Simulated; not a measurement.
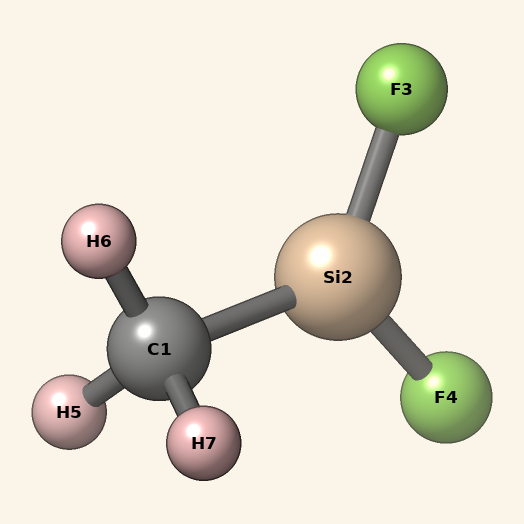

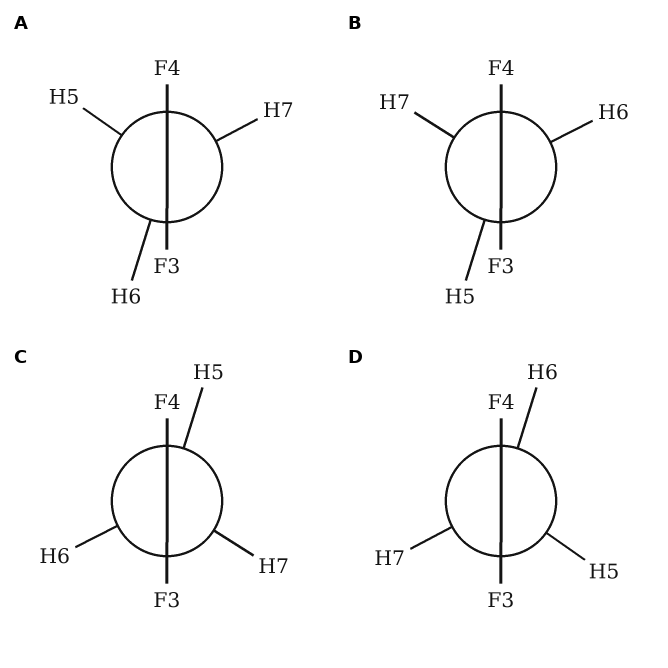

Atoms fade into the background with distance from the viewer. Bonds that would overlap in a projection are set slightly apart. The species has charge +1 and is a spin singlet. Computed geometry: PBE-D4/def2-SVP optimisation. No frequency run is at hand to confirm it as a minimum.

Question: Which Newman projection shows the view along Si2–C1, with Si2 in front?

Answer: A. The torsion angle F3–Si2–C1–H5 is 125°, anticlinal.

The calculation behind this (7 atoms in its input) took 17 s of wall time on 2 threads of Intel Xeon Platinum 8259CL. The host was shared, and the program was a development build.
